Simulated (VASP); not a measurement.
# How a change of volume changes CoSi2 (Fm-3m)

Wanted: the elastic response of CoSi2 to a change of volume, with a fit that predicts a row left out.

Method: PBEsol, no spin polarisation; plane waves and PAW (Co, Si); cell typed or built by script, in the first sound run; inputs show where later runs differ, in VASP 6.6.1.

### Step 1. The structure

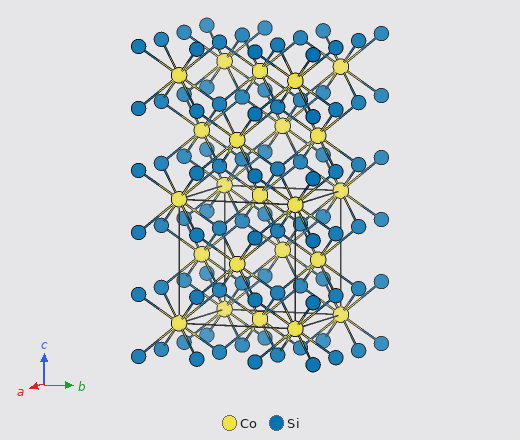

Start, viewed slightly off an axis; cobalt yellow, silicon blue. 1×1×2 cells are drawn. This picture shows the conventional cell, with its axes. Some periodic images of atoms are drawn too.

As a file:

```
Co Si
1.0
     0.00000    2.68250    2.68250
     2.68250    0.00000    2.68250
     2.68250    2.68250    0.00000
Co Si
1 2
Direct
  0.00000 0.00000 0.00000
  0.25000 0.25000 0.25000
  0.75000 0.75000 0.75000
```

### Step 2. Relax the crystal, PBEsol

The series starts from the cell that this level prefers, so that zero strain is near zero stress.

This step took 2 runs in a row; the last is shown.

Level: PBEsol, no spin polarisation; plane waves and PAW (Co, Si); cell typed or built by script.

INCAR reads:

```
SYSTEM = CoSi2
PREC = Accurate
ENCUT = 450
EDIFF = 1E-07
NELM = 120
ISMEAR = 1
SIGMA = 0.15
LREAL = .FALSE.
ALGO = Normal
GGA = PS
NBANDS = 14
LASPH = .TRUE.
LORBIT = 11
LWAVE = .FALSE.
LCHARG = .FALSE.
KPAR = 8
IBRION = 2
NSW = 40
ISIF = 3
EDIFFG = -0.005
POTIM = 0.4
```

POSCAR reads:

```
CoSi2
1.0
    0.0000000000      2.6565168648      2.6565168648
    2.6565168648      0.0000000000      2.6565168648
    2.6565168648      2.6565168648      0.0000000000
Co Si
1 2
Direct
    0.0000000000      0.0000000000      0.0000000000
    0.2500000000      0.2500000000      0.2500000000
    0.7500000000      0.7500000000      0.7500000000
```

KPOINTS reads:

```
Automatic mesh
0
Gamma
16 16 16
0 0 0
```

The projector-augmented-wave data sets are Co and Si (PBE family, release 64).

Command:

```console
$ mpirun -np 8 vasp_std
```

Log:

```text
[banner, memory and clock lines left out]
running    8 mpi-ranks, on    1 nodes
[...]
|                                                                             |
|           W    W    AA    RRRRR   N    N  II  N    N   GGGG   !!!           |
|           W    W   A  A   R    R  NN   N  II  NN   N  G    G  !!!           |
|           W    W  A    A  R    R  N N  N  II  N N  N  G       !!!           |
|           W WW W  AAAAAA  RRRRR   N  N N  II  N  N N  G  GGG   !            |
|           WW  WW  A    A  R   R   N   NN  II  N   NN  G    G                |
|           W    W  A    A  R    R  N    N  II  N    N   GGGG   !!!           |
|                                                                             |
|     For optimal performance we recommend to set                             |
|       NCORE = 2 up to number-of-cores-per-socket                            |
|     NCORE specifies how many cores store one orbital (NPAR=cpu/NCORE).      |
|     This setting can greatly improve the performance of VASP for DFT.       |
[...]
DAV:   4    -0.209819600683E+02    0.30871E-05   -0.34583E-05  4368   0.461E-02    0.687E-03
DAV:   5    -0.209819594869E+02    0.58140E-06   -0.15189E-06  5540   0.230E-02    0.208E-03
DAV:   6    -0.209819594875E+02   -0.58503E-09   -0.10840E-07  2848   0.346E-03
   2 F= -.20981959E+02 E0= -.20982070E+02  d E =0.105422E-04
 trial-energy change:    0.000011  1 .order    0.000005   -0.000019    0.000029
 step:   0.2621(harm=  0.4024)  dis= 0.00000  next Energy=   -20.981972 (dE=-0.244E-05)
[...]
N       E                     dE             d eps       ncg     rms          rms(c)
DAV:   1    -0.209820543222E+02   -0.94835E-04   -0.82246E-04  4550   0.540E-01    0.850E-02
DAV:   2    -0.209822991510E+02   -0.24483E-03   -0.19402E-03  5058   0.960E-01    0.148E-01
DAV:   3    -0.209819729460E+02    0.32620E-03   -0.97948E-04  4982   0.691E-01    0.152E-02
DAV:   4    -0.209819708332E+02    0.21128E-05   -0.17809E-05  4282   0.347E-02    0.488E-03
DAV:   5    -0.209819706591E+02    0.17414E-06   -0.77986E-07  5482   0.162E-02    0.151E-03
DAV:   6    -0.209819706362E+02    0.22857E-07   -0.51152E-08  2498   0.244E-03
   3 F= -.20981971E+02 E0= -.20982082E+02  d E =-.606499E-06
[...]
reached required accuracy - stopping structural energy minimisation
```

Run time: 15 s. Hardware: 8 MPI ranks of Intel Xeon Platinum 8488C (Sapphire Rapids), shared host; peak memory 1.8 GiB.

Lines that name or quote the potential files are left out of all logs, and their timing lines are given in words.

From OUTCAR (step 2):

```text
  Total        0.0049765      0.0049765      0.0049765      0.0000000      0.0000000     -0.0000000
  in kB        0.2127006      0.2127006      0.2127006      0.0000000      0.0000000     -0.0000000
  external PRESSURE =       0.2127006 kB  Pullay stress =       0.0000000 kB

 POSITION                                       TOTAL-FORCE (eV/Angst)
 -----------------------------------------------------------------------------------
      0.00000      0.00000      0.00000        -0.000000     -0.000000     -0.000000
      1.32816      1.32816      1.32816         0.000000      0.000000     -0.000000
      3.98447      3.98447      3.98447        -0.000000     -0.000000      0.000000
 -----------------------------------------------------------------------------------
    total drift:                               -0.000000     -0.000000      0.000000

  FREE ENERGIE OF THE ION-ELECTRON SYSTEM (eV)
  ---------------------------------------------------
  free  energy   TOTEN  =       -20.9819706362 eV

  energy  without entropy=      -20.9823058089  energy(sigma->0) =      -20.98208236

 reached required accuracy - stopping structural energy minimisation

[... 3 further parts left out ...]
[key lines of the parts left out:]
E-fermi :  10.3094
```

Numbers from this step:

* energy(sigma→0) of the program: -20.9821 eV
* stress, compression positive: xx, yy, zz 0.02, 0.02, 0.02 GPa
* volume: 37.486 Å³
* ionic steps: 3

### Step 3. Relax at fixed volume, PBEsol

One member in full: the volume is scaled by 0.97, and shape and atoms relax at that volume.

Level: PBEsol, no spin polarisation; plane waves and PAW (Co, Si); cell typed or built by script.

Changes to INCAR since step 2:

```diff
@@ -15,7 +15,7 @@
 LCHARG = .FALSE.
-KPAR = 8
+KPAR = 2
 IBRION = 2
 NSW = 40
-ISIF = 3
-EDIFFG = -0.005
+ISIF = 4
+EDIFFG = -0.004
 POTIM = 0.4
```

POSCAR reads:

```
CoSi2
1.0
    0.0000000000      2.6294826344      2.6294826344
    2.6294826344      0.0000000000      2.6294826344
    2.6294826344      2.6294826344      0.0000000000
Co Si
1 2
Direct
    0.0000000000      0.0000000000      0.0000000000
    0.2500000000      0.2500000000      0.2500000000
    0.7500000000      0.7500000000      0.7500000000
```

KPOINTS is that of step 2.

Command:

```console
$ mpirun -np 2 vasp_std
```

Log:

```text
[banner, memory and clock lines left out]
running    2 mpi-ranks, on    1 nodes
[...]
[... a notice as in an earlier step ...]

 LDA part: xc-table for (Slater+PW92), standard interpolation
 POSCAR, INCAR and KPOINTS ok, starting setup
[...]
entering main loop
       N       E                     dE             d eps       ncg     rms          rms(c)
DAV:   1     0.588313703850E+02    0.58831E+02   -0.63387E+03  4116   0.104E+03
DAV:   2    -0.192678836554E+02   -0.78099E+02   -0.71057E+02  4270   0.215E+02
DAV:   3    -0.225229510683E+02   -0.32551E+01   -0.31781E+01  5376   0.497E+01
DAV:   4    -0.225838898379E+02   -0.60939E-01   -0.60899E-01  4852   0.658E+00
[...]
DAV:  12    -0.209597848088E+02   -0.86442E-05   -0.32986E-05  4774   0.467E-02    0.199E-02
DAV:  13    -0.209597838530E+02    0.95585E-06   -0.27676E-06  6048   0.229E-02    0.531E-03
DAV:  14    -0.209597839034E+02   -0.50407E-07   -0.68365E-07  6050   0.117E-02
   1 F= -.20959784E+02 E0= -.20959852E+02  d E =-.209598E+02
[...]
reached required accuracy - stopping structural energy minimisation
```

The job ended after 23 s (2 MPI ranks; peak memory 0.38 GiB).

Parts of OUTCAR (step 3):

```text
  Total        1.4313097      1.4313097      1.4313097     -0.0000000      0.0000000      0.0000000
  in kB       63.0671614     63.0671614     63.0671614     -0.0000000      0.0000000      0.0000000
  external PRESSURE =      63.0671614 kB  Pullay stress =       0.0000000 kB

 POSITION                                       TOTAL-FORCE (eV/Angst)
 -----------------------------------------------------------------------------------
      0.00000      0.00000      0.00000        -0.000000     -0.000000      0.000000
      1.31474      1.31474      1.31474        -0.000000     -0.000000     -0.000000
      3.94422      3.94422      3.94422         0.000000      0.000000      0.000000
 -----------------------------------------------------------------------------------
    total drift:                               -0.000000     -0.000000      0.000000

  FREE ENERGIE OF THE ION-ELECTRON SYSTEM (eV)
  ---------------------------------------------------
  free  energy   TOTEN  =       -20.9597839034 eV

  energy  without entropy=      -20.9599873317  energy(sigma->0) =      -20.95985171

[... 2 parts as in an earlier step ...]

[... 2 further parts left out ...]
[key lines of the parts left out:]
E-fermi :  10.7327
```

Read from the output:

| Quantity | Value |
| --- | --- |
| energy(sigma→0) of the program | -20.9599 eV |
| stress, compression positive | xx, yy, zz 6.31, 6.31, 6.31 GPa |
| ionic steps | 1 |

### Step 4. The table

The other members went through these steps as far as the tables show, with the same cutoff and, step by step, the same mesh; 9 runs are not shown. The session took 0.19 core hours (wall time by ranks) on a shared machine.

```csv
volume over the relaxed volume,volume (Å³/atom),pressure (GPa),energy above the unstrained row (meV/atom)
0.940,11.746,13.856,30.986
0.955,11.933,?,?
0.970,12.120,6.307,7.409
0.985,12.308,3.000,1.846
1,12.495,-0.051,0.000
1.015,12.683,-2.799,1.574
1.030,12.870,-5.383,6.298
1.045,13.058,-7.761,13.917
1.060,13.245,-9.922,24.207
```

### Step 5. A fit to the known rows

Fitting a cubic to the 8 known rows (u: logarithm of the volume ratio) gives pressure = − 727.8 u³ + 452.6 u² − 193.7 u − 0.03460 in GPa; the residuals are 0.011 GPa r.m.s.

At u = -0.04604 this predicts 9.915 GPa.

### Step 6. The withheld row

The calculation gives 9.890 GPa, so the prediction is 0.025 GPa too high, more than twice the residual of the fit.

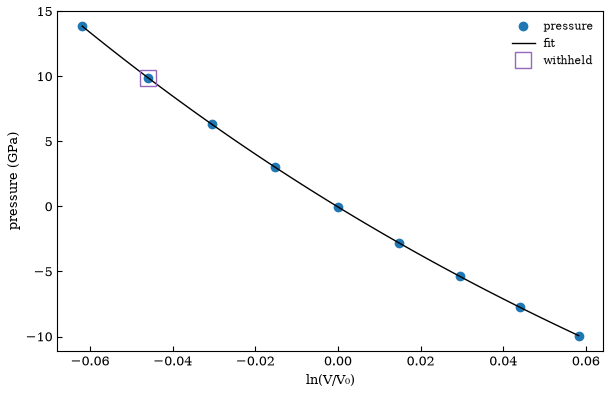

The rows, the fit and the withheld row.

A cubic of the pressure in ln(V/V₀) through all rows has the slope −B at V₀: B = 193 GPa, and its curvature gives B′ = 4.7.

### Step 7. Summary of results

- error of the predicted pressure: 0.025 GPa
- bulk modulus: 193 GPa

**Reading.** The slope of the energy gives 0.08 GPa at the relaxed volume where the pressure column has -0.05 GPa, a mark of the finite basis or of the smearing. These are static values: temperature and zero-point motion are left out. In a metal the slopes also depend on mesh and smearing, which were held through the series.

[Lines on the potential files, build, host, timing and source positions are cut from VASP's logs without a mark.]

[Logs are printed without paths, hosts, clocks, repeated set-up lines and the standing remarks that a program may print on its own settings, such as how far it seeks lower states.]

[Hosts, paths, dates, database ids (printed as entryN), source tags and the programs' standing remarks are cut or masked in the printed files.]

[In band tables of VASP the shares of atoms and orbitals are scaled to a sum of 1 inside the atoms' spheres.]
